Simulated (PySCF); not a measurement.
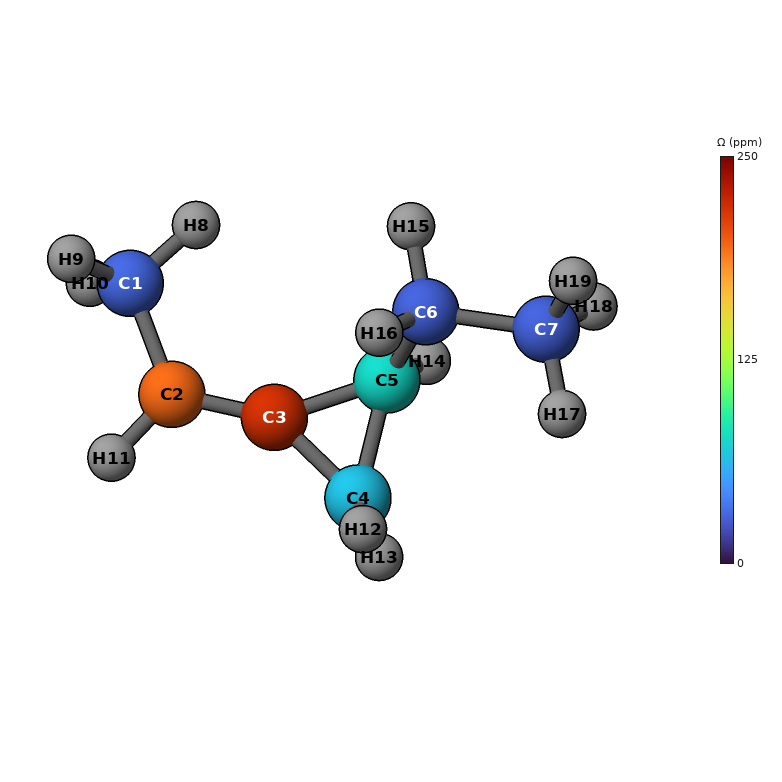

The C atoms are coloured by the span of their shielding tensor. Geometry: an end point of a reaction path computed with GFN2-xTB. Method: GIAO PBE0/pcSseg-1 NMR shielding, non-relativistic, gas phase (PySCF 2.14.0). Principal shieldings σ11 ≤ σ22 ≤ σ33, span Ω = σ33 − σ11, skew κ = 3(σiso − σ22)/Ω.

Question: Which C atom has the most anisotropic shielding?

Answer: C3, with a span of 217 ppm.

Give the shielding tensors of the C atoms.

| atom | σ11 | σ22 | σ33 | σiso | Ω | κ |
| --- | --- | --- | --- | --- | --- | --- |
| C1 | 153.7 | 158.2 | 184.5 | 165.5 | 30.8 | 0.71 |
| C2 | −34.4 | 70.1 | 159.6 | 65.1 | 194.0 | −0.08 |
| C3 | −36.2 | 12.6 | 180.9 | 52.4 | 217.1 | 0.55 |
| C4 | 147.7 | 166.2 | 213.5 | 175.8 | 65.8 | 0.44 |
| C5 | 135.0 | 151.8 | 211.6 | 166.2 | 76.6 | 0.56 |
| C6 | 143.0 | 152.8 | 171.8 | 155.9 | 28.8 | 0.32 |
| C7 | 158.8 | 165.7 | 187.4 | 170.6 | 28.7 | 0.52 |

Shieldings and span in ppm.

The PBE0/pcSseg-1 NMR shielding run behind this (19 atoms in its input) took 22 s (wall time) on one thread of Arm Neoverse V1, with a peak memory of 0.82 GiB. The host was shared with other jobs.
